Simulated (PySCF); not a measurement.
**C2H3N3Si: electronic excitations at several levels of theory**

Aim: compute the electronic excitations of C2H3N3Si (`N#C[SiH](N)C#N`) at several levels, and see how far they spread and what each costs.

Programs: PySCF 2.14.0, with density-fitted response routines of our own. Each step states its level of theory. These are calculated values for one molecule in the gas phase, unless marked as measured. Atoms are numbered from 0 throughout.

## Step 1: Starting geometry

9 atoms, charge 0, multiplicity 1; geometry from: GFN2-xTB.

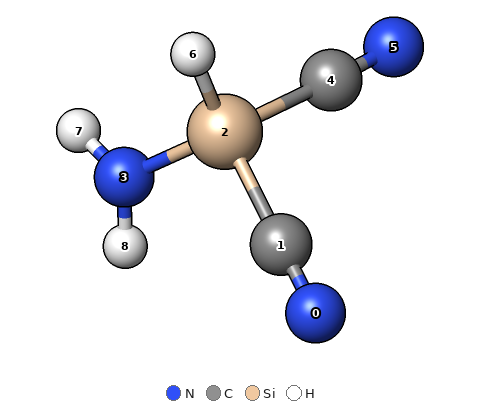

The starting geometry (nitrogen blue, carbon grey, silicon light orange, hydrogen white), atoms numbered; sticks join atoms by distance.

## Step 2: Geometry optimisation at PBE0-D3(BJ)/def2-SVP

The job: settings as JSON, then the geometry in Å.

```
{"job": {"xc": "PBE0", "basis": "def2-SVP", "d3": "d3bj", "grid": 1, "kind": "geom"}, "charge": 0, "multiplicity": 1}
N      2.885800    -0.014510    -0.341200
C      1.783920     0.011560    -0.034090
Si    -0.005900     0.055940     0.494620
N     -0.721610    -1.309680    -0.246500
C     -0.611940     1.720950    -0.127370
N     -1.025000     2.720510    -0.504030
H     -0.175290     0.009740     1.941860
H     -1.687570    -1.541150    -0.087100
H     -0.415280    -1.641370    -1.146550
```

Standard output:

```text
step   0  E = -531.09495932  max force = 0.040903
step   1  E = -531.09679255  max force = 0.001914
step   2  E = -531.09688082  max force = 0.001337
step   3  E = -531.09695401  max force = 0.001416
step   4  E = -531.09702348  max force = 0.001714
step   5  E = -531.09712429  max force = 0.001544
step   6  E = -531.09718468  max force = 0.000719
step   7  E = -531.09719364  max force = 0.000400
optimisation converged
```

It took 19 s on 1 thread, shared host.

Step by step:

| step | energy from step 0 (eV) | largest force component (eV/Å) |
| --- | --- | --- |
| 0 | 0.0000 | 2.1033 |
| 1 | -0.0499 | 0.0984 |
| 2 | -0.0523 | 0.0688 |
| 3 | -0.0543 | 0.0728 |
| 4 | -0.0562 | 0.0881 |
| 5 | -0.0589 | 0.0794 |
| 6 | -0.0606 | 0.0370 |
| 7 | -0.0608 | 0.0206 |

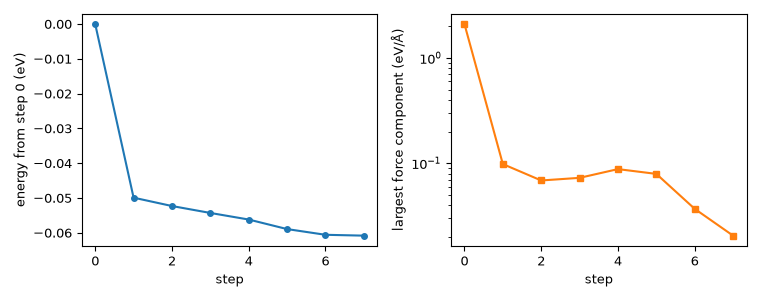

Energy and force, step by step.

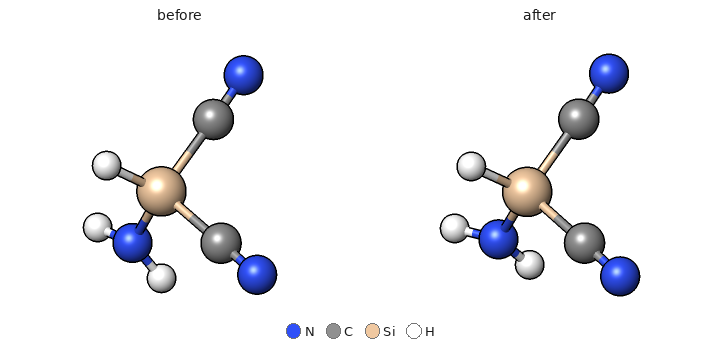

The geometry before (left) and after (right).

Distances of close pairs at the start and the end, largest changes first:

| bond | before (Å) | after (Å) | change (Å) |
| --- | --- | --- | --- |
| Si2–H6 | 1.458 | 1.480 | +0.022 |
| N0–C1 | 1.144 | 1.159 | +0.015 |
| Si2–C4 | 1.878 | 1.863 | -0.015 |
| C4–N5 | 1.145 | 1.160 | +0.014 |
| C1–Si2 | 1.867 | 1.854 | -0.013 |
| Si2–N3 | 1.711 | 1.701 | -0.010 |
| N3–H7 | 1.006 | 1.013 | +0.007 |
| N3–H8 | 1.007 | 1.014 | +0.007 |

The end geometry stands in the next job.

| at the end point | value |
| --- | --- |
| point group (found at 0.08 Å tolerance) | C1 |
| rotational constants (GHz, main isotopes) | 3.728, 2.208, 1.519 |
| dipole moment (D) | 4.73 |

## Step 3: Ultraviolet spectrum: HF/def2-SVPD

The job: settings as JSON, then the geometry in Å.

```
{"job": {"kind": "uv", "xc": "HF", "basis": "def2-SVPD", "ip": true}, "charge": 0, "multiplicity": 1}
N      2.927699    -0.078043    -0.324405
C      1.812634    -0.018732    -0.013807
Si     0.018752     0.033655     0.451685
N     -0.772654    -1.271045    -0.299187
C     -0.541253     1.719912    -0.109245
N     -0.948553     2.745802    -0.464928
H     -0.148997    -0.028400     1.920688
H     -1.633801    -1.644118     0.082775
H     -0.686697    -1.447042    -1.293936
```

Method: TDDFT HF/def2-SVPD, vertical, gas phase, core orbitals frozen in the response.

Standard output:

```text
final grid: 83440 points
cycle   1  E = -529.3917828390  dE =  6.652e-01  |g| = 6.398e-01  |ddm| = 3.734e+00
cycle   2  E = -529.4514418616  dE = -5.966e-02  |g| = 5.931e-01  |ddm| = 1.222e+00
cycle   3  E = -529.5276506711  dE = -7.621e-02  |g| = 7.718e-02  |ddm| = 6.615e-01
cycle   4  E = -529.5303299172  dE = -2.679e-03  |g| = 2.136e-02  |ddm| = 2.062e-01
cycle   5  E = -529.5305097524  dE = -1.798e-04  |g| = 6.736e-03  |ddm| = 6.765e-02
cycle   6  E = -529.5305241741  dE = -1.442e-05  |g| = 2.817e-03  |ddm| = 1.411e-02
cycle   7  E = -529.5305268569  dE = -2.683e-06  |g| = 7.954e-04  |ddm| = 6.509e-03
cycle   8  E = -529.5305271750  dE = -3.181e-07  |g| = 2.563e-04  |ddm| = 1.764e-03
cycle   9  E = -529.5305272467  dE = -7.164e-08  |g| = 1.642e-04  |ddm| = 5.229e-04
cycle  10  E = -529.5305272768  dE = -3.015e-08  |g| = 9.327e-05  |ddm| = 3.192e-04
cycle  11  E = -529.5305272909  dE = -1.406e-08  |g| = 2.548e-05  |ddm| = 3.051e-04
cycle  12  E = -529.5305272919  dE = -1.014e-09  |g| = 7.243e-06  |ddm| = 9.537e-05
cycle  13  E = -529.5305272919  dE = -2.854e-11  |g| = 1.814e-06  |ddm| = 1.909e-05
converged SCF energy = -529.5305272919

Static polarisability (au): isotropic 57.749, principal 47.046 58.577 67.623

Singlet excitations
state   eV       nm        f      main configurations
  1   6.0937    203.5   0.00002   H-1->L 0.14, H-3->L+2 0.10
  2   6.1604    201.3   0.00006   H-4->L+2 0.16, H-2->L+1 0.09
  3   6.7207    184.5   0.00027   H-3->L+2 0.17, H-1->L 0.10
  4   6.7372    184.0   0.00017   H-1->L+2 0.13, H-3->L 0.11, H-1->L+1 0.10
  5   6.8411    181.2   0.00169   H-4->L+2 0.17, H-2->L 0.12
  6   6.8740    180.4   0.00082   H-2->L+2 0.17, H-4->L 0.12
  7   7.9593    155.8   0.05925   H->L 0.70
  8   8.7645    141.5   0.00162   H-6->L+2 0.23, H->L+2 0.16
  9   8.9045    139.2   0.01156   H-6->L 0.23, H-6->L+1 0.08
 10   8.9776    138.1   0.00908   H-5->L 0.16, H-5->L+2 0.10, H-6->L+7 0.10

Triplet excitations (Tamm-Dancoff, eV): 4.7523 4.7877 5.6531 5.6622
Vertical ionisation energy (delta-SCF) = 10.1284 eV
```

Run time: 14 s. Hardware: 1 thread, shared host.

Frontier orbitals and where they lie:

| orbital | eV | atoms |
| --- | --- | --- |
| HOMO−3 | -13.63 | N0 31 %, C1 26 %, N5 16 % |
| HOMO−2 | -13.42 | N0 30 %, C1 25 %, N5 15 % |
| HOMO−1 | -13.36 | N5 36 %, C4 30 %, N0 15 % |
| HOMO | -12.63 | N3 61 %, C4 8 %, N5 8 % |
| LUMO | 1.47 | Si2 35 %, H7 11 %, N3 11 % |
| LUMO+1 | 2.31 | Si2 36 %, C4 17 %, C1 16 % |
| LUMO+2 | 2.46 | Si2 34 %, C4 17 %, C1 14 % |

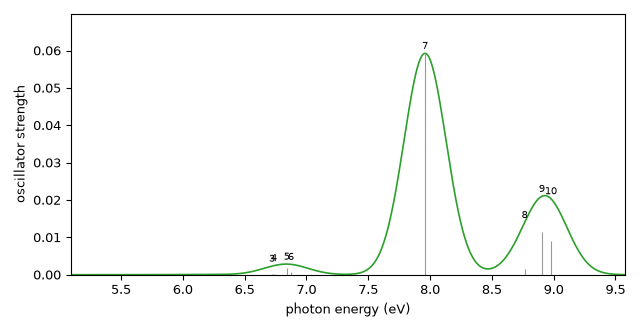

Absorption spectrum from the 10 singlet states computed; above the last one it falls off for lack of states. Lines are broadened to a width of 0.40 eV (Gaussian).

Ground-state properties from the same run:

| property | computed |
| --- | --- |
| dipole moment (D) | 4.94 |
| polarisability (Å³) | 8.56 |
| HOMO–LUMO gap (eV) | 14.10 |
| −ε(HOMO) (eV) | 12.63 |

## Step 4: Ultraviolet spectrum: LDA/def2-SVPD

Same as in step 3 but for these lines:

```diff
@@ -1,2 +1,2 @@
-{"job": {"kind": "uv", "xc": "HF", "basis": "def2-SVPD", "ip": true}, "charge": 0, "multiplicity": 1}
+{"job": {"kind": "uv", "xc": "LDA", "basis": "def2-SVPD", "ip": true}, "charge": 0, "multiplicity": 1}
 N      2.927699    -0.078043    -0.324405
```

Level: TDDFT LDA/def2-SVPD, vertical, gas phase, core orbitals frozen in the response.

Standard output:

```text
coarse grid: 8848 points
cycle   1  E = -528.1477567098  dE =  5.323e-01  |g| = 5.952e-01  |ddm| = 4.310e+00
cycle   2  E = -527.6844055241  dE =  4.634e-01  |g| = 1.516e+00  |ddm| = 2.394e+00
cycle   3  E = -528.1881200495  dE = -5.037e-01  |g| = 4.473e-01  |ddm| = 1.640e+00
cycle   4  E = -528.2301261317  dE = -4.201e-02  |g| = 1.094e-01  |ddm| = 3.862e-01
cycle   5  E = -528.2328135196  dE = -2.687e-03  |g| = 3.060e-02  |ddm| = 1.460e-01
cycle   6  E = -528.2330603783  dE = -2.469e-04  |g| = 6.386e-03  |ddm| = 3.929e-02
cycle   7  E = -528.2330635918  dE = -3.214e-06  |g| = 6.085e-03  |ddm| = 9.886e-03
cycle   8  E = -528.2330717717  dE = -8.180e-06  |g| = 9.388e-04  |ddm| = 5.273e-03
final grid: 83440 points
cycle   9  E = -528.3245009081  dE = -1.819e-05  |g| = 4.106e-03  |ddm| = 4.885e-02
cycle  10  E = -528.3244631415  dE =  3.777e-05  |g| = 1.359e-02  |ddm| = 1.421e-02
cycle  11  E = -528.3245041606  dE = -4.102e-05  |g| = 1.696e-03  |ddm| = 1.104e-02
cycle  12  E = -528.3245046704  dE = -5.098e-07  |g| = 6.588e-04  |ddm| = 1.818e-03
cycle  13  E = -528.3245047410  dE = -7.061e-08  |g| = 3.951e-04  |ddm| = 7.720e-04
cycle  14  E = -528.3245047753  dE = -3.427e-08  |g| = 6.767e-05  |ddm| = 3.358e-04
cycle  15  E = -528.3245047764  dE = -1.157e-09  |g| = 1.065e-05  |ddm| = 8.625e-05
cycle  16  E = -528.3245047765  dE = -2.956e-11  |g| = 2.825e-06  |ddm| = 1.806e-05
converged SCF energy = -528.3245047765

Static polarisability (au): isotropic 65.210, principal 52.216 66.571 76.843

Singlet excitations
state   eV       nm        f      main configurations
  1   4.9163    252.2   0.02084   H->L 0.99
  2   5.1866    239.0   0.00130   H->L+1 1.00
  3   5.9944    206.8   0.00315   H->L+2 0.97
  4   6.1715    200.9   0.00243   H-1->L 0.87
  5   6.2155    199.5   0.00781   H-2->L 0.90
  6   6.4736    191.5   0.00069   H-3->L 0.58, H-4->L 0.30
  7   6.5302    189.9   0.00074   H-4->L 0.47, H-3->L 0.22, H-2->L+1 0.10
  8   6.6021    187.8   0.00134   H-5->L 0.46, H-1->L+1 0.42
  9   6.6979    185.1   0.00567   H-2->L+1 0.59, H-6->L 0.10, H->L+3 0.09
 10   6.7340    184.1   0.00497   H-6->L 0.57, H->L+3 0.32

Triplet excitations (Tamm-Dancoff, eV): 4.6599 5.0899 5.7128 5.7869
Vertical electron affinity (delta-SCF) = 0.4151 eV
```

Wall time 31 s (1 thread, shared host).

In short: HOMO -7.67 eV, LUMO -2.90 eV; lowest singlet 4.92 eV.

## Step 5: Ultraviolet spectrum: PBE/def2-SVPD

Same as in step 4 but for these lines:

```diff
@@ -1,2 +1,2 @@
-{"job": {"kind": "uv", "xc": "LDA", "basis": "def2-SVPD", "ip": true}, "charge": 0, "multiplicity": 1}
+{"job": {"kind": "uv", "xc": "PBE", "basis": "def2-SVPD", "ip": true}, "charge": 0, "multiplicity": 1}
 N      2.927699    -0.078043    -0.324405
```

Level: TDDFT PBE/def2-SVPD, vertical, gas phase, core orbitals frozen in the response.

Standard output:

```text
coarse grid: 8848 points
cycle   1  E = -530.9089008766  dE =  5.521e-01  |g| = 6.154e-01  |ddm| = 4.195e+00
cycle   2  E = -530.4049408675  dE =  5.040e-01  |g| = 1.571e+00  |ddm| = 2.454e+00
cycle   3  E = -530.9517323364  dE = -5.468e-01  |g| = 4.636e-01  |ddm| = 1.725e+00
cycle   4  E = -530.9980336937  dE = -4.630e-02  |g| = 9.826e-02  |ddm| = 3.970e-01
cycle   5  E = -531.0002058248  dE = -2.172e-03  |g| = 2.984e-02  |ddm| = 1.411e-01
cycle   6  E = -531.0004397075  dE = -2.339e-04  |g| = 6.516e-03  |ddm| = 3.913e-02
cycle   7  E = -531.0004433895  dE = -3.682e-06  |g| = 6.108e-03  |ddm| = 1.022e-02
cycle   8  E = -531.0004517502  dE = -8.361e-06  |g| = 7.693e-04  |ddm| = 5.300e-03
final grid: 83440 points
cycle   9  E = -531.0806845959  dE = -6.146e-06  |g| = 1.032e-02  |ddm| = 4.724e-02
cycle  10  E = -531.0805585553  dE =  1.260e-04  |g| = 2.593e-02  |ddm| = 3.486e-02
cycle  11  E = -531.0806945344  dE = -1.360e-04  |g| = 7.929e-03  |ddm| = 2.559e-02
cycle  12  E = -531.0807086862  dE = -1.415e-05  |g| = 1.229e-03  |ddm| = 6.308e-03
cycle  13  E = -531.0807090593  dE = -3.731e-07  |g| = 3.057e-04  |ddm| = 1.646e-03
cycle  14  E = -531.0807090731  dE = -1.374e-08  |g| = 1.939e-04  |ddm| = 3.784e-04
cycle  15  E = -531.0807090816  dE = -8.507e-09  |g| = 1.702e-05  |ddm| = 1.745e-04
cycle  16  E = -531.0807090817  dE = -8.481e-11  |g| = 3.103e-06  |ddm| = 2.787e-05
converged SCF energy = -531.0807090817

Static polarisability (au): isotropic 64.538, principal 51.558 65.878 76.176

Singlet excitations
state   eV       nm        f      main configurations
  1   4.9775    249.1   0.02163   H->L 0.99
  2   5.2457    236.4   0.00154   H->L+1 1.00
  3   6.0638    204.5   0.00332   H->L+2 0.97
  4   6.2139    199.5   0.00165   H-1->L 0.86
  5   6.2927    197.0   0.00736   H-2->L 0.89
  6   6.5402    189.6   0.00077   H-3->L 0.68, H-4->L 0.14, H-1->L+1 0.10
  7   6.6131    187.5   0.00065   H-4->L 0.49, H-3->L 0.14, H-2->L+1 0.13
  8   6.6397    186.7   0.00124   H-5->L 0.68, H-1->L+1 0.22
  9   6.7613    183.4   0.00623   H-2->L+1 0.43, H-6->L 0.28
 10   6.7828    182.8   0.00463   H-6->L 0.55, H->L+3 0.16, H-3->L+1 0.09

Triplet excitations (Tamm-Dancoff, eV): 4.6873 5.1285 5.6103 5.6705
Vertical ionisation energy (delta-SCF) = 10.7342 eV
Vertical electron affinity (delta-SCF) = 0.2122 eV
```

Run time: 45 s. Hardware: 1 thread, shared host.

In short: HOMO -7.49 eV, LUMO -2.65 eV; lowest singlet 4.98 eV.

(Continued in part 2 of 2.)
